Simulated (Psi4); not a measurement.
# PBE/cc-pVDZ run of GeSiH6 (SMILES [SiH3][GeH3])

What is the energy change on altering one bond length of GeSiH6 at PBE/cc-pVDZ? 

The results are computed with Psi4 1.11.

4 further runs of the same task are left out: 2 that didn't finish, 2 set aside as unsound or not needed.

### 1 Starting point

The species is GeSiH6 (8 atoms), meant as a singlet with charge 0. As SMILES, `[SiH3][GeH3]`. Geometry: relaxed at PBE0-D4/def2-TZVP.

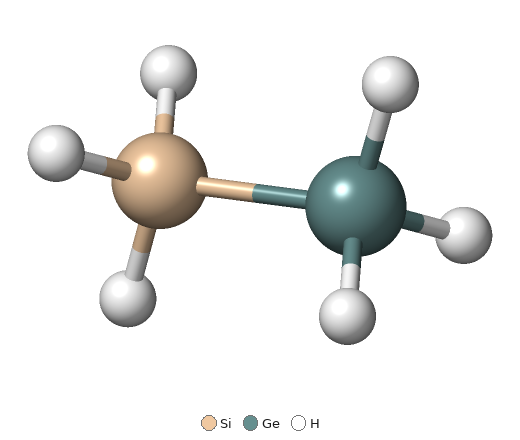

Viewed from a chosen angle; silicon light orange, germanium teal, hydrogen white.

### 2 Energy and gradient at PBE/cc-pVDZ

Contents of geh6si.xyz:

```xyz
8
GeH6Si
Si    -0.516700     0.386500    -1.010200
Ge     0.529700    -0.393800     0.977400
H     -1.894900     0.857200    -0.710900
H     -0.590800    -0.708400    -2.013300
H      0.260800     1.514500    -1.587400
H      0.619100     0.733600     2.019400
H      1.954300    -0.890500     0.679100
H     -0.269300    -1.556200     1.590100
```

Contents of geh6si_ase.py:

```python
import numpy as np
from ase.calculators.psi4 import Psi4
from ase.io import read

atoms = read('geh6si.xyz')
calc = Psi4(atoms=atoms, method='pbe', basis='cc-pVDZ', memory='1600MB', num_threads=1, charge=0, multiplicity=1, label='psi4-calc')
calc.psi4.set_options({'puream': True, 'e_convergence': 1e-09, 'd_convergence': 1e-08, 'scf_type': 'pk', 'dft_radial_points': 99, 'dft_spherical_points': 590})
atoms.calc = calc

forces = atoms.get_forces()
print(f'energy: {atoms.get_potential_energy():.6f} eV')
print('forces / eV A^-1')
print(np.round(forces, 5))
```

Run with:

```bash
$ python geh6si_ase.py
```

psi4-calc.dat:

```text
[...]
  Running in c1 symmetry.
[...]
  Nuclear repulsion =  172.848354194366692
[...]
  Multiplicity = 1
[...]
  Nalpha       = 26
  Nbeta        = 26
[...]
    Number of basis functions: 75
[...]
   @RKS iter   1: -2368.69311556192315   -2.54890e+00   1.62009e-02 DIIS/ADIIS
[...]
   @RKS iter  11: -2369.56411177870086    9.09495e-13   1.23857e-09 DIIS
[...]
    Orbital Energies [Eh]
    ---------------------
    Doubly Occupied:
       1A   -397.095500     2A    -65.424580     3A    -49.205713
       4A    -43.820025     5A    -43.819823     6A    -43.819823
       7A     -5.987944     8A     -5.060006     9A     -4.202351
      10A     -4.202087    11A     -4.202086    12A     -3.471224
      13A     -3.470696    14A     -3.470696    15A     -1.104204
      16A     -1.104203    17A     -1.103132    18A     -1.101773
      19A     -1.101772    20A     -0.524554    21A     -0.463114
      22A     -0.321724    23A     -0.321705    24A     -0.295945
      25A     -0.295924    26A     -0.262399
[...]
  @RKS Final Energy: -2369.56411177870086
   => Energetics <=
    Nuclear Repulsion Energy =            172.8483541943666921
    One-Electron Energy =               -3643.0736302802088176
    Two-Electron Energy =                1202.2518488666210033
    DFT Exchange-Correlation Energy =    -101.5906845594796977
    Empirical Dispersion Energy =           0.0000000000000000
    VV10 Nonlocal Energy =                  0.0000000000000000
    Total Energy =                      -2369.5641117787008625
[...]
 Multipole Moments:
 ------------------------------------------------------------------------------------
     Multipole            Electronic (a.u.)      Nuclear  (a.u.)        Total (a.u.)
 ------------------------------------------------------------------------------------
 L = 1.  Multiply by 2.5417464519 to convert [e a0] to [Debye]
 Dipole X            :          4.0345535           -4.0468023           -0.0122489
 Dipole Y            :         -3.0108502            3.0197182            0.0088680
 Dipole Z            :          7.6645290           -7.6876906           -0.0231616
 Magnitude           :                                                    0.0276611
[...]
  -Total Gradient:
     Atom            X                  Y                   Z
    ------   -----------------  -----------------  -----------------
       1       -0.001755443252     0.001388992363    -0.003472590472
       2        0.000588186354    -0.000437924361     0.001200777297
       3        0.007190657330    -0.002482479892    -0.001438242912
       4        0.000435233981     0.005634597271     0.005294164390
       5       -0.004004711418    -0.005921960742     0.003124716432
       6       -0.000341771971    -0.003616873533    -0.003490937650
       7       -0.004643809253     0.001641000007     0.000848204498
       8        0.002530512762     0.003795840569    -0.002068264690
[...]
```

Standard output:

```text
energy: -64479.123755 eV
forces / eV A^-1
[[ 0.09027 -0.07142  0.17857]
 [-0.03025  0.02252 -0.06175]
 [-0.36976  0.12765  0.07396]
 [-0.02238 -0.28974 -0.27224]
 [ 0.20593  0.30452 -0.16068]
 [ 0.01757  0.18599  0.17951]
 [ 0.23879 -0.08438 -0.04362]
 [-0.13012 -0.19519  0.10635]]
```

Run time: 44 s. Hardware: 1 thread of Intel Xeon 6975P-C (Granite Rapids), shared host; peak memory 1.4 GiB.

### 3 The distorted shape: a single-point energy at PBE/cc-pVDZ

Contents of geh6si.json:

```json
{
  "schema_name": "qcschema_input",
  "schema_version": 1,
  "molecule": {
    "schema_name": "qcschema_molecule",
    "schema_version": 2,
    "symbols": ["Si", "Ge", "H", "H", "H", "H", "H", "H"],
    "geometry": [-1.71101661, -0.33537536, -1.36365283, 0.2663928, -1.80992866, 2.39236682, -4.31543716, 0.55411872, -0.7980578, -1.85104532, -2.4044365, -3.2592371, 0.49284057, 2.86199022, -2.99975125, 0.43533432, 0.32054857, 4.36146144, 2.95849664, -2.74855563, 1.82866151, -1.24349837, -4.00654631, 3.55020201],
    "molecular_charge": 0,
    "molecular_multiplicity": 1,
    "fix_symmetry": "c1",
    "fix_com": true,
    "fix_orientation": true
  },
  "driver": "energy",
  "model": {
    "method": "pbe",
    "basis": "cc-pVDZ"
  },
  "keywords": {
    "puream": true,
    "e_convergence": 1e-09,
    "d_convergence": 1e-08,
    "scf_type": "pk",
    "dft_radial_points": 99,
    "dft_spherical_points": 590,
    "scf_properties": ["LOWDIN_CHARGES", "WIBERG_LOWDIN_INDICES", "MAYER_INDICES"]
  }
}
```

Run with:

```bash
$ psi4 --qcschema geh6si.json -n 1 --memory 1600MB
```

stdout:

```text
[...]
  Running in c1 symmetry.
[...]
  Nuclear repulsion =  170.256902232746967
[...]
  Multiplicity = 1
[...]
  Nalpha       = 26
  Nbeta        = 26
[...]
    Number of basis functions: 75
[...]
   @RKS iter   1: -2368.60393026106294   -2.57360e+00   1.63133e-02 ADIIS/DIIS
[...]
   @RKS iter  12: -2369.50016494884630    0.00000e+00   2.40539e-09 DIIS
[...]
    Orbital Energies [Eh]
    ---------------------
    Doubly Occupied:
       1A   -397.103334     2A    -65.458984     3A    -49.213492
       4A    -43.827892     5A    -43.827578     6A    -43.827552
       7A     -5.995776     8A     -5.087971     9A     -4.210487
      10A     -4.209816    11A     -4.209722    12A     -3.501035
      13A     -3.498523    14A     -3.498198    15A     -1.111997
      16A     -1.111894    17A     -1.111186    18A     -1.109566
      19A     -1.109533    20A     -0.528325    21A     -0.459788
      22A     -0.330683    23A     -0.314652    24A     -0.302867
      25A     -0.277174    26A     -0.248472
[...]
  @RKS Final Energy: -2369.50016494884630
   => Energetics <=
    Nuclear Repulsion Energy =            170.2569022327469668
    One-Electron Energy =               -3637.3743117254616664
    Two-Electron Energy =                1199.0940663585288348
    DFT Exchange-Correlation Energy =    -101.4768218146606529
    Empirical Dispersion Energy =           0.0000000000000000
    VV10 Nonlocal Energy =                  0.0000000000000000
    Total Energy =                      -2369.5001649488463045
[...]
 Multipole Moments:
 ------------------------------------------------------------------------------------
     Multipole            Electronic (a.u.)      Nuclear  (a.u.)        Total (a.u.)
 ------------------------------------------------------------------------------------
 L = 1.  Multiply by 2.5417464519 to convert [e a0] to [Debye]
 Dipole X            :         18.7751628          -18.9529723           -0.1778095
 Dipole Y            :         67.7140079          -68.0358531           -0.3218452
 Dipole Z            :        -59.9390994           60.1478774            0.2087781
 Magnitude           :                                                    0.4228343
[...]
```

The result, in JSON:

```text
{
 "driver": "energy",
 "model": {
  "method": "pbe",
  "basis": "cc-pVDZ"
 },
 "success": true,
 "return_result": -2369.5001649488463,
 "properties": {
  "calcinfo_nbasis": 75,
  "calcinfo_nmo": 75,
  "calcinfo_nalpha": 26,
  "calcinfo_nbeta": 26,
  "calcinfo_natom": 8,
  "nuclear_repulsion_energy": 170.25690223274697,
  "return_energy": -2369.5001649488463,
  "scf_one_electron_energy": -3637.3743117254617,
  "scf_two_electron_energy": 1199.0940663585288,
  "scf_xc_energy": -101.47682181466065,
  "scf_dipole_moment": [-0.17780947058489716, -0.3218452389307913, 0.20877807390785108],
  "scf_total_energy": -2369.5001649488463,
  "scf_iterations": 12
 }
}
```

Run time: 20 s. Hardware: 1 thread of Intel Xeon 6975P-C (Granite Rapids), shared host; peak memory 1.4 GiB.

### 4 Outcome

At PBE/cc-pVDZ:

```
                                                          quantity           value
                                         first shape: total energy  -2369.56411 Eh
                                        first shape: dipole moment          0.07 D
                                          first shape: HOMO energy        -7.14 eV
                                          first shape: LUMO energy        -0.17 eV
                                        first shape: HOMO–LUMO gap         6.97 eV
                             first shape: largest force on an atom      0.401 eV/Å
                                     distorted shape: total energy  -2369.50016 Eh
                                    distorted shape: dipole moment          1.07 D
                                      distorted shape: HOMO energy        -6.76 eV
                                      distorted shape: LUMO energy        -2.44 eV
                                    distorted shape: HOMO–LUMO gap         4.32 eV
energy change with the Si1–H5 bond stretched from 1.487 to 2.230 Å        1.740 eV
```

What this shows: With the Si1–H5 bond stretched from 1.487 to 2.230 Å the energy rises by 1.74 eV (168 kJ/mol). The first shape isn't relaxed at this level, so the change isn't measured from a minimum. The largest force (first shape) is 0.40 eV/Å: the shape isn't a stationary point for this species at this level.
